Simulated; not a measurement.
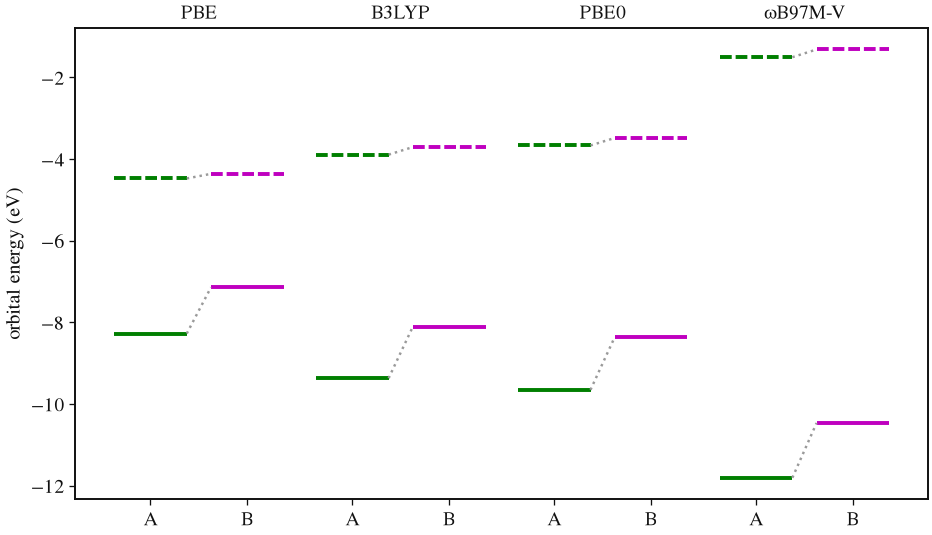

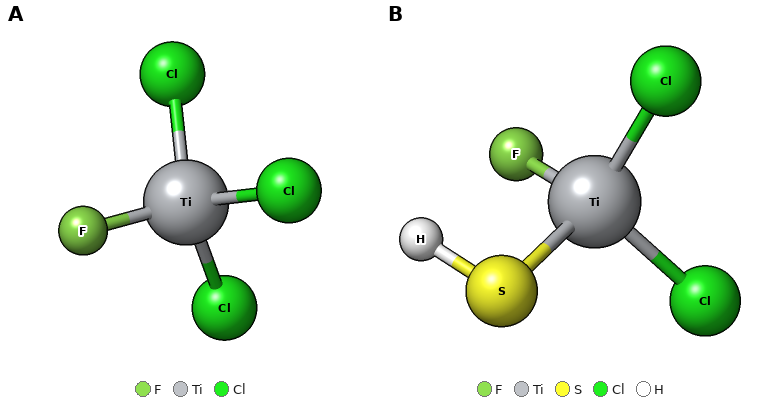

One change: A, TiCl₃F (SMILES [F][Ti]([Cl])([Cl])[Cl]), becomes B, TiHSCl₂F (SMILES [F][Ti]([SH])([Cl])[Cl]). Cl on Ti is replaced by SH. HOMO (solid) and LUMO (dashed) computed in def2-TZVPP at PBE0-D4/def2-TZVP geometries, both minima by their frequencies, gas phase.

Q: What does the change do to HOMO and LUMO?

A: PBE: the HOMO rises by 1.13 eV, the LUMO rises by 0.11 eV, and the separation goes from 3.80 to 2.78 eV. B3LYP: the HOMO rises by 1.26 eV, the LUMO rises by 0.19 eV, and the separation goes from 5.48 to 4.40 eV. PBE0: the HOMO rises by 1.29 eV, the LUMO rises by 0.18 eV, and the separation goes from 5.99 to 4.88 eV. ωB97M-V: the HOMO rises by 1.34 eV, the LUMO rises by 0.19 eV, and the separation goes from 10.30 to 9.15 eV.

Q: Do the functionals agree on the effect?

A: They agree on the direction for both levels; the HOMO shift lies between 1.13 and 1.34 eV and the LUMO shift between 0.11 and 0.19 eV, while the separations themselves differ by up to 6.5 eV between functionals.
